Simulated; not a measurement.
**CH4NaSi (charge +1): molecular dynamics (part 1 of 4)**

- system: CH4NaSi, charge +1
- method: RHF/def2-SVP

It belongs to a series of runs on one base structure; here: dynamics from the start. Figures and captions count atoms from 1; the log counts them from 0 in places.

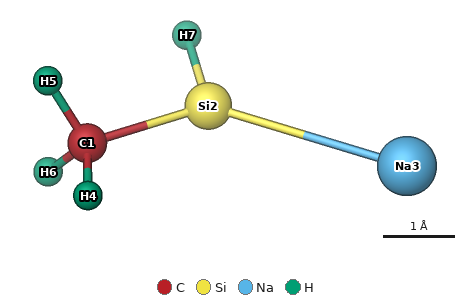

Figure 1. The input geometry (ball-and-stick view, seen at a tilt; atoms are numbered from 1 in the order of the input). Sticks mark near contacts. Bond lengths as drawn: C–H 1.09 to 1.10 Å, C–Si 1.87 Å, H–Si 1.49 Å and Na–Si 3.06 Å.

Input
```yaml
crystal:
  periodic: [false, false, false]
  atoms:
    - { symbol: C, position_ang: [-0.726117, 0.594403, -0.289088] }
    - { symbol: Si, position_ang: [0.775037, -0.441757, 0.142472] }
    - { symbol: Na, position_ang: [1.168547, -2.777398, 2.081887] }
    - { symbol: H, position_ang: [-1.624886, 0.317934, 0.259931] }
    - { symbol: H, position_ang: [-0.504094, 1.651081, -0.103529] }
    - { symbol: H, position_ang: [-0.924573, 0.510886, -1.363435] }
    - { symbol: H, position_ang: [1.836086, 0.144842, -0.728238] }
total_charge: 1
basis:
  gaussian: { orbitals: def2-SVP }
hamiltonian:
  xc: hf
md:
  timestep: 0.5
  n_steps: 166
  ensemble: nve
  temperature: 300.0
  initial_velocities: maxwell_boltzmann
  seed: 764350
scf:
  lower_state_search: "off"
```

Machine: 1 thread of Arm Neoverse N1, 16 GiB of memory available, shared host.

Launch command:
```bash
dft run input.yaml --threads 1 --pin off --max-ram 2048MiB --backend cpu --events-out ev --progress --plain --runs-dir out
```

The program's output
```
Engine: dft, aarch64-unknown-linux-gnu
Functional definition: HF
  exchange = exact_x
  correlation = 0
these checks for a lower state are left out or cut short: stability, starts, cluster_reference, orbital_swaps, neighbouring_geometries, increment
695 factors; integrals over basis functions are off by at most 4.0e-4 eV
mean field evaluation 1: about -13345.4314 eV, gradient 3.9e1 eV
mean field evaluation 2: about -13345.4605 eV, gradient 3.9e1 eV
mean field evaluation 4: about -13349.6729 eV, gradient 2.2e0 eV
mean field evaluation 8: about -13349.7097 eV, gradient 9.9e-2 eV
mean field -13349.70980362 eV, -490.5927865249 hartree, gradient 1.8e-6 eV, S^2 0.000000; 0 other end points of the search recorded, 0 dependent functions left out
the calculation of the forces begins
reference -13349.70980362 eV, -490.5927865249 hartree; 17, 17 occupied and 50, 50 virtual orbitals, 695 factors
md step     0: t =     0.00 fs  T =   300.0 K  F+E_penalty+E_count = -13349.70980362 eV  E_kin = 0.193890 eV  conserved = -13349.51591363 eV  (20 SCF iters)
these checks for a lower state are left out or cut short: stability, starts, cluster_reference, orbital_swaps, neighbouring_geometries, increment
695 factors; integrals over basis functions are off by at most 4.1e-4 eV
mean field evaluation 16: about -13349.7040 eV, gradient 7.5e-5 eV
mean field -13349.70397762 eV, -490.5925724233 hartree, gradient 2.0e-6 eV, S^2 0.000000; 0 other end points of the search recorded, 0 dependent functions left out
the calculation of the forces begins
reference -13349.70397762 eV, -490.5925724233 hartree; 17, 17 occupied and 50, 50 virtual orbitals, 695 factors
md step     1: t =     0.50 fs  T =   291.2 K  F+E_penalty+E_count = -13349.70397762 eV  E_kin = 0.188224 eV  conserved = -13349.51575392 eV  (21 SCF iters)
[... from here on the SCF iterations and repeated set-up lines of each step are left out, up to the last step ...]
md step     2: t =     1.00 fs  T =   267.8 K  F+E_penalty+E_count = -13349.68848742 eV  E_kin = 0.173056 eV  conserved = -13349.51543128 eV  (15 SCF iters)
md step     3: t =     1.50 fs  T =   237.0 K  F+E_penalty+E_count = -13349.66825338 eV  E_kin = 0.153194 eV  conserved = -13349.51505980 eV  (16 SCF iters)
md step     4: t =     2.00 fs  T =   207.8 K  F+E_penalty+E_count = -13349.64905279 eV  E_kin = 0.134309 eV  conserved = -13349.51474415 eV  (16 SCF iters)
md step     5: t =     2.50 fs  T =   187.7 K  F+E_penalty+E_count = -13349.63584707 eV  E_kin = 0.121288 eV  conserved = -13349.51455934 eV  (15 SCF iters)
md step     6: t =     3.00 fs  T =   181.1 K  F+E_penalty+E_count = -13349.63155825 eV  E_kin = 0.117014 eV  conserved = -13349.51454413 eV  (15 SCF iters)
md step     7: t =     3.50 fs  T =   188.3 K  F+E_penalty+E_count = -13349.63642817 eV  E_kin = 0.121728 eV  conserved = -13349.51470046 eV  (15 SCF iters)
md step     8: t =     4.00 fs  T =   205.8 K  F+E_penalty+E_count = -13349.64798944 eV  E_kin = 0.132996 eV  conserved = -13349.51499294 eV  (16 SCF iters)
md step     9: t =     4.50 fs  T =   226.4 K  F+E_penalty+E_count = -13349.66165208 eV  E_kin = 0.146302 eV  conserved = -13349.51534965 eV  (16 SCF iters)
md step    10: t =     5.00 fs  T =   241.7 K  F+E_penalty+E_count = -13349.67188214 eV  E_kin = 0.156215 eV  conserved = -13349.51566748 eV  (16 SCF iters)
md step    11: t =     5.50 fs  T =   244.5 K  F+E_penalty+E_count = -13349.67385279 eV  E_kin = 0.158021 eV  conserved = -13349.51583145 eV  (16 SCF iters)
md step    12: t =     6.00 fs  T =   231.3 K  F+E_penalty+E_count = -13349.66523170 eV  E_kin = 0.149478 eV  conserved = -13349.51575413 eV  (16 SCF iters)
md step    13: t =     6.50 fs  T =   204.3 K  F+E_penalty+E_count = -13349.64748171 eV  E_kin = 0.132055 eV  conserved = -13349.51542649 eV  (16 SCF iters)
md step    14: t =     7.00 fs  T =   171.7 K  F+E_penalty+E_count = -13349.62590396 eV  E_kin = 0.110950 eV  conserved = -13349.51495386 eV  (16 SCF iters)
md step    15: t =     7.50 fs  T =   144.5 K  F+E_penalty+E_count = -13349.60793928 eV  E_kin = 0.093405 eV  conserved = -13349.51453421 eV  (16 SCF iters)
md step    16: t =     8.00 fs  T =   132.7 K  F+E_penalty+E_count = -13349.60011128 eV  E_kin = 0.085745 eV  conserved = -13349.51436649 eV  (15 SCF iters)
md step    17: t =     8.50 fs  T =   140.0 K  F+E_penalty+E_count = -13349.60501151 eV  E_kin = 0.090476 eV  conserved = -13349.51453554 eV  (15 SCF iters)
md step    18: t =     9.00 fs  T =   162.6 K  F+E_penalty+E_count = -13349.62002344 eV  E_kin = 0.105064 eV  conserved = -13349.51495936 eV  (16 SCF iters)
md step    19: t =     9.50 fs  T =   190.5 K  F+E_penalty+E_count = -13349.63855507 eV  E_kin = 0.123114 eV  conserved = -13349.51544148 eV  (16 SCF iters)
md step    20: t =    10.00 fs  T =   212.3 K  F+E_penalty+E_count = -13349.65301768 eV  E_kin = 0.137234 eV  conserved = -13349.51578410 eV  (16 SCF iters)
md step    21: t =    10.50 fs  T =   219.7 K  F+E_penalty+E_count = -13349.65788117 eV  E_kin = 0.142003 eV  conserved = -13349.51587834 eV  (21 SCF iters)
md step    22: t =    11.00 fs  T =   210.0 K  F+E_penalty+E_count = -13349.65142664 eV  E_kin = 0.135700 eV  conserved = -13349.51572679 eV  (21 SCF iters)
md step    23: t =    11.50 fs  T =   186.3 K  F+E_penalty+E_count = -13349.63579742 eV  E_kin = 0.120386 eV  conserved = -13349.51541142 eV  (16 SCF iters)
md step    24: t =    12.00 fs  T =   155.9 K  F+E_penalty+E_count = -13349.61578527 eV  E_kin = 0.100741 eV  conserved = -13349.51504456 eV  (16 SCF iters)
md step    25: t =    12.50 fs  T =   127.4 K  F+E_penalty+E_count = -13349.59708483 eV  E_kin = 0.082354 eV  conserved = -13349.51473033 eV  (16 SCF iters)
md step    26: t =    13.00 fs  T =   108.4 K  F+E_penalty+E_count = -13349.58462762 eV  E_kin = 0.070083 eV  conserved = -13349.51454474 eV  (15 SCF iters)
md step    27: t =    13.50 fs  T =   103.4 K  F+E_penalty+E_count = -13349.58134338 eV  E_kin = 0.066815 eV  conserved = -13349.51452826 eV  (16 SCF iters)
md step    28: t =    14.00 fs  T =   112.7 K  F+E_penalty+E_count = -13349.58749309 eV  E_kin = 0.072809 eV  conserved = -13349.51468421 eV  (15 SCF iters)
md step    29: t =    14.50 fs  T =   132.5 K  F+E_penalty+E_count = -13349.60061701 eV  E_kin = 0.085639 eV  conserved = -13349.51497778 eV  (16 SCF iters)
md step    30: t =    15.00 fs  T =   155.9 K  F+E_penalty+E_count = -13349.61611352 eV  E_kin = 0.100777 eV  conserved = -13349.51533617 eV  (16 SCF iters)
md step    31: t =    15.50 fs  T =   174.5 K  F+E_penalty+E_count = -13349.62843051 eV  E_kin = 0.112776 eV  conserved = -13349.51565434 eV  (15 SCF iters)
md step    32: t =    16.00 fs  T =   180.9 K  F+E_penalty+E_count = -13349.63274210 eV  E_kin = 0.116926 eV  conserved = -13349.51581622 eV  (15 SCF iters)
md step    33: t =    16.50 fs  T =   171.8 K  F+E_penalty+E_count = -13349.62674899 eV  E_kin = 0.111013 eV  conserved = -13349.51573580 eV  (15 SCF iters)
md step    34: t =    17.00 fs  T =   149.4 K  F+E_penalty+E_count = -13349.61195176 eV  E_kin = 0.096543 eV  conserved = -13349.51540910 eV  (15 SCF iters)
md step    35: t =    17.50 fs  T =   121.7 K  F+E_penalty+E_count = -13349.59362080 eV  E_kin = 0.078675 eV  conserved = -13349.51494614 eV  (15 SCF iters)
md step    36: t =    18.00 fs  T =    99.8 K  F+E_penalty+E_count = -13349.57903375 eV  E_kin = 0.064490 eV  conserved = -13349.51454355 eV  (16 SCF iters)
md step    37: t =    18.50 fs  T =    92.9 K  F+E_penalty+E_count = -13349.57444773 eV  E_kin = 0.060057 eV  conserved = -13349.51439052 eV  (15 SCF iters)
md step    38: t =    19.00 fs  T =   104.7 K  F+E_penalty+E_count = -13349.58223157 eV  E_kin = 0.067671 eV  conserved = -13349.51456077 eV  (15 SCF iters)
md step    39: t =    19.50 fs  T =   131.2 K  F+E_penalty+E_count = -13349.59975158 eV  E_kin = 0.084781 eV  conserved = -13349.51497045 eV  (16 SCF iters)
md step    40: t =    20.00 fs  T =   162.8 K  F+E_penalty+E_count = -13349.62063091 eV  E_kin = 0.105198 eV  conserved = -13349.51543299 eV  (16 SCF iters)
md step    41: t =    20.50 fs  T =   188.5 K  F+E_penalty+E_count = -13349.63758432 eV  E_kin = 0.121820 eV  conserved = -13349.51576385 eV  (16 SCF iters)
md step    42: t =    21.00 fs  T =   200.2 K  F+E_penalty+E_count = -13349.64527573 eV  E_kin = 0.129415 eV  conserved = -13349.51586097 eV  (22 SCF iters)
md step    43: t =    21.50 fs  T =   195.3 K  F+E_penalty+E_count = -13349.64196293 eV  E_kin = 0.126238 eV  conserved = -13349.51572460 eV  (22 SCF iters)
md step    44: t =    22.00 fs  T =   176.6 K  F+E_penalty+E_count = -13349.62957586 eV  E_kin = 0.114147 eV  conserved = -13349.51542927 eV  (16 SCF iters)
md step    45: t =    22.50 fs  T =   150.9 K  F+E_penalty+E_count = -13349.61260943 eV  E_kin = 0.097529 eV  conserved = -13349.51508027 eV  (16 SCF iters)
md step    46: t =    23.00 fs  T =   126.4 K  F+E_penalty+E_count = -13349.59648536 eV  E_kin = 0.081707 eV  conserved = -13349.51477795 eV  (16 SCF iters)
md step    47: t =    23.50 fs  T =   110.4 K  F+E_penalty+E_count = -13349.58594927 eV  E_kin = 0.071352 eV  conserved = -13349.51459745 eV  (15 SCF iters)
md step    48: t =    24.00 fs  T =   107.2 K  F+E_penalty+E_count = -13349.58384962 eV  E_kin = 0.069270 eV  conserved = -13349.51458002 eV  (15 SCF iters)
md step    49: t =    24.50 fs  T =   117.2 K  F+E_penalty+E_count = -13349.59046121 eV  E_kin = 0.075731 eV  conserved = -13349.51473009 eV  (15 SCF iters)
md step    50: t =    25.00 fs  T =   136.8 K  F+E_penalty+E_count = -13349.60341648 eV  E_kin = 0.088403 eV  conserved = -13349.51501374 eV  (16 SCF iters)
md step    51: t =    25.50 fs  T =   159.2 K  F+E_penalty+E_count = -13349.61826765 eV  E_kin = 0.102909 eV  conserved = -13349.51535911 eV  (16 SCF iters)
md step    52: t =    26.00 fs  T =   176.4 K  F+E_penalty+E_count = -13349.62965607 eV  E_kin = 0.113992 eV  conserved = -13349.51566396 eV  (16 SCF iters)
md step    53: t =    26.50 fs  T =   181.2 K  F+E_penalty+E_count = -13349.63294167 eV  E_kin = 0.117124 eV  conserved = -13349.51581746 eV  (15 SCF iters)
md step    54: t =    27.00 fs  T =   170.5 K  F+E_penalty+E_count = -13349.62592041 eV  E_kin = 0.110180 eV  conserved = -13349.51574055 eV  (15 SCF iters)
md step    55: t =    27.50 fs  T =   146.3 K  F+E_penalty+E_count = -13349.60999721 eV  E_kin = 0.094564 eV  conserved = -13349.51543307 eV  (16 SCF iters)
md step    56: t =    28.00 fs  T =   116.2 K  F+E_penalty+E_count = -13349.59011232 eV  E_kin = 0.075114 eV  conserved = -13349.51499872 eV  (16 SCF iters)
md step    57: t =    28.50 fs  T =    90.5 K  F+E_penalty+E_count = -13349.57308869 eV  E_kin = 0.058473 eV  conserved = -13349.51461591 eV  (16 SCF iters)
md step    58: t =    29.00 fs  T =    78.0 K  F+E_penalty+E_count = -13349.56488423 eV  E_kin = 0.050431 eV  conserved = -13349.51445339 eV  (15 SCF iters)
md step    59: t =    29.50 fs  T =    82.7 K  F+E_penalty+E_count = -13349.56802182 eV  E_kin = 0.053442 eV  conserved = -13349.51457971 eV  (15 SCF iters)
md step    60: t =    30.00 fs  T =   101.5 K  F+E_penalty+E_count = -13349.58054338 eV  E_kin = 0.065615 eV  conserved = -13349.51492866 eV  (15 SCF iters)
md step    61: t =    30.50 fs  T =   126.4 K  F+E_penalty+E_count = -13349.59700311 eV  E_kin = 0.081660 eV  conserved = -13349.51534271 eV  (15 SCF iters)
md step    62: t =    31.00 fs  T =   147.3 K  F+E_penalty+E_count = -13349.61086935 eV  E_kin = 0.095212 eV  conserved = -13349.51565730 eV  (22 SCF iters)
md step    63: t =    31.50 fs  T =   156.7 K  F+E_penalty+E_count = -13349.61707547 eV  E_kin = 0.101304 eV  conserved = -13349.51577101 eV  (21 SCF iters)
md step    64: t =    32.00 fs  T =   151.6 K  F+E_penalty+E_count = -13349.61364247 eV  E_kin = 0.097972 eV  conserved = -13349.51567011 eV  (21 SCF iters)
md step    65: t =    32.50 fs  T =   133.9 K  F+E_penalty+E_count = -13349.60195918 eV  E_kin = 0.086547 eV  conserved = -13349.51541206 eV  (21 SCF iters)
md step    66: t =    33.00 fs  T =   109.6 K  F+E_penalty+E_count = -13349.58593544 eV  E_kin = 0.070845 eV  conserved = -13349.51509019 eV  (16 SCF iters)
md step    67: t =    33.50 fs  T =    86.3 K  F+E_penalty+E_count = -13349.57055572 eV  E_kin = 0.055756 eV  conserved = -13349.51480012 eV  (16 SCF iters)
md step    68: t =    34.00 fs  T =    70.8 K  F+E_penalty+E_count = -13349.56036119 eV  E_kin = 0.045744 eV  conserved = -13349.51461726 eV  (16 SCF iters)
md step    69: t =    34.50 fs  T =    67.5 K  F+E_penalty+E_count = -13349.55823277 eV  E_kin = 0.043647 eV  conserved = -13349.51458540 eV  (15 SCF iters)
md step    70: t =    35.00 fs  T =    77.3 K  F+E_penalty+E_count = -13349.56467805 eV  E_kin = 0.049966 eV  conserved = -13349.51471200 eV  (15 SCF iters)
md step    71: t =    35.50 fs  T =    97.1 K  F+E_penalty+E_count = -13349.57771185 eV  E_kin = 0.062745 eV  conserved = -13349.51496670 eV  (16 SCF iters)
md step    72: t =    36.00 fs  T =   120.8 K  F+E_penalty+E_count = -13349.59335479 eV  E_kin = 0.078072 eV  conserved = -13349.51528316 eV  (16 SCF iters)
md step    73: t =    36.50 fs  T =   141.0 K  F+E_penalty+E_count = -13349.60670630 eV  E_kin = 0.091138 eV  conserved = -13349.51556825 eV  (16 SCF iters)
md step    74: t =    37.00 fs  T =   151.2 K  F+E_penalty+E_count = -13349.61342324 eV  E_kin = 0.097699 eV  conserved = -13349.51572411 eV  (15 SCF iters)
md step    75: t =    37.50 fs  T =   147.9 K  F+E_penalty+E_count = -13349.61124003 eV  E_kin = 0.095557 eV  conserved = -13349.51568281 eV  (16 SCF iters)
md step    76: t =    38.00 fs  T =   132.4 K  F+E_penalty+E_count = -13349.60098468 eV  E_kin = 0.085542 eV  conserved = -13349.51544291 eV  (16 SCF iters)
md step    77: t =    38.50 fs  T =   110.6 K  F+E_penalty+E_count = -13349.58654835 eV  E_kin = 0.071463 eV  conserved = -13349.51508487 eV  (16 SCF iters)
md step    78: t =    39.00 fs  T =    91.1 K  F+E_penalty+E_count = -13349.57360145 eV  E_kin = 0.058854 eV  conserved = -13349.51474715 eV  (16 SCF iters)
md step    79: t =    39.50 fs  T =    81.8 K  F+E_penalty+E_count = -13349.56744301 eV  E_kin = 0.052875 eV  conserved = -13349.51456760 eV  (16 SCF iters)
md step    80: t =    40.00 fs  T =    87.0 K  F+E_penalty+E_count = -13349.57087887 eV  E_kin = 0.056259 eV  conserved = -13349.51461993 eV  (16 SCF iters)
md step    81: t =    40.50 fs  T =   105.5 K  F+E_penalty+E_count = -13349.58309087 eV  E_kin = 0.068211 eV  conserved = -13349.51487963 eV  (16 SCF iters)
md step    82: t =    41.00 fs  T =   131.2 K  F+E_penalty+E_count = -13349.60001110 eV  E_kin = 0.084774 eV  conserved = -13349.51523729 eV  (16 SCF iters)
md step    83: t =    41.50 fs  T =   155.4 K  F+E_penalty+E_count = -13349.61600272 eV  E_kin = 0.100452 eV  conserved = -13349.51555078 eV  (16 SCF iters)
md step    84: t =    42.00 fs  T =   170.7 K  F+E_penalty+E_count = -13349.62605664 eV  E_kin = 0.110349 eV  conserved = -13349.51570804 eV  (21 SCF iters)
md step    85: t =    42.50 fs  T =   173.1 K  F+E_penalty+E_count = -13349.62754923 eV  E_kin = 0.111881 eV  conserved = -13349.51566790 eV  (21 SCF iters)
md step    86: t =    43.00 fs  T =   163.2 K  F+E_penalty+E_count = -13349.62092648 eV  E_kin = 0.105463 eV  conserved = -13349.51546312 eV  (21 SCF iters)
md step    87: t =    43.50 fs  T =   145.5 K  F+E_penalty+E_count = -13349.60924126 eV  E_kin = 0.094067 eV  conserved = -13349.51517433 eV  (16 SCF iters)
md step    88: t =    44.00 fs  T =   126.9 K  F+E_penalty+E_count = -13349.59692075 eV  E_kin = 0.082026 eV  conserved = -13349.51489518 eV  (16 SCF iters)
md step    89: t =    44.50 fs  T =   113.9 K  F+E_penalty+E_count = -13349.58829854 eV  E_kin = 0.073594 eV  conserved = -13349.51470427 eV  (16 SCF iters)
md step    90: t =    45.00 fs  T =   111.0 K  F+E_penalty+E_count = -13349.58635933 eV  E_kin = 0.071710 eV  conserved = -13349.51464932 eV  (16 SCF iters)
md step    91: t =    45.50 fs  T =   119.5 K  F+E_penalty+E_count = -13349.59196544 eV  E_kin = 0.077224 eV  conserved = -13349.51474115 eV  (16 SCF iters)
md step    92: t =    46.00 fs  T =   137.3 K  F+E_penalty+E_count = -13349.60367757 eV  E_kin = 0.088724 eV  conserved = -13349.51495332 eV  (16 SCF iters)
md step    93: t =    46.50 fs  T =   159.3 K  F+E_penalty+E_count = -13349.61817690 eV  E_kin = 0.102950 eV  conserved = -13349.51522729 eV  (16 SCF iters)
md step    94: t =    47.00 fs  T =   179.1 K  F+E_penalty+E_count = -13349.63120368 eV  E_kin = 0.115720 eV  conserved = -13349.51548360 eV  (17 SCF iters)
md step    95: t =    47.50 fs  T =   190.6 K  F+E_penalty+E_count = -13349.63881840 eV  E_kin = 0.123177 eV  conserved = -13349.51564158 eV  (17 SCF iters)
md step    96: t =    48.00 fs  T =   190.3 K  F+E_penalty+E_count = -13349.63866284 eV  E_kin = 0.123017 eV  conserved = -13349.51564538 eV  (16 SCF iters)
md step    97: t =    48.50 fs  T =   178.4 K  F+E_penalty+E_count = -13349.63081621 eV  E_kin = 0.115330 eV  conserved = -13349.51548633 eV  (16 SCF iters)
```

The run behind this (7 atoms in its input) took 2.6 min on one thread of Arm Neoverse N1. The machine was shared with other jobs. The program was a development build.
